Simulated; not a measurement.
## CFInN: single-point calculation

System: CFInN, multiplicity 2.
Method: MP2/def2-SVP, UHF, core potentials def2-SVP.

The geometry was optimised with wB97X-V/def2-SVP.

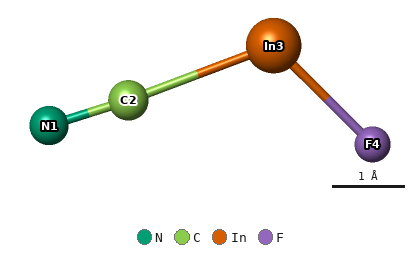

Figure 1. The input geometry (ball-and-stick view, seen on its broad side; atoms are numbered from 1 in the order of the input). Sticks mark near contacts. Bond lengths as drawn: C–In 2.16 Å, C–N 1.16 Å and F–In 1.96 Å.

Results in brief:

```tsv
quantity	value
outcome	converged
total energy	−381.333196 hartree
SCF energy	−380.809985 hartree
MP2 energy	−381.333196 hartree
correlation energy	−0.523211 hartree
basis functions	68
⟨S²⟩	0.792
SCF solution under orbital rotations	stable
hardware	1 thread of Arm Neoverse V2, 24 GiB of memory available, shared host
wall time	1.7 s
peak memory	0.15 GiB
```

Input file:
```yaml
crystal:
  periodic: [false, false, false]
  atoms:
    - {symbol: N, position_ang: [1.285414, -1.622399, 1.592033]}
    - {symbol: C, position_ang: [0.709845, -0.912046, 0.875833]}
    - {symbol: In, position_ang: [-0.285817, 0.493934, -0.433182]}
    - {symbol: F, position_ang: [-1.864642, -0.224488, -1.342284]}
basis:
  gaussian:
    orbitals: def2-SVP
correlation:
  method: mp2
  frozen_orbitals: {C: 1, F: 1, In: 4, "N": 1}
magnetization:
  spin_polarized: true
  initial_magnetization: 1
```

Launch command:
```bash
dft run molecule.yaml --threads 1 --pin off --max-ram 3480MiB --events-out events.jsonl --progress --plain --runs-dir runs
```

The program's output:
```
Functional definition: HF
  name "HF"
  exchange = exact_x
  correlation = 0
754 factors; integrals over basis functions are off by at most 4.3e-4 eV
mean field evaluation 1: about -10357.8452 eV, gradient 2.9e1 eV
mean field evaluation 2: about -10357.9802 eV, gradient 2.9e1 eV
mean field evaluation 4: about -10362.1904 eV, gradient 3.0e0 eV
mean field evaluation 8: about -10362.3494 eV, gradient 6.1e-1 eV
mean field evaluation 16: about -10362.3676 eV, gradient 3.6e-6 eV
mean field evaluation 32: about -10362.3527 eV, gradient 3.2e-1 eV
mean field -10362.36759145 eV, -380.8099851206 hartree, gradient 3.6e-6 eV, S^2 0.792416; 3 other end points of the search recorded, 0 dependent functions left out
7 core orbitals not correlated: weight in the atoms' cores, before any rotation towards them, 1.000 or more for the frozen orbitals, at most 0.000 for the correlated occupied ones
reference -10362.36759145 eV, -380.8099851206 hartree; 15, 14 occupied and 46, 47 virtual orbitals, 754 factors
second order -14.23730659 eV of doubles, -0.00000000 eV of singles
Total energy: -10376.60489803 eV, -381.3331964872 hartree
```
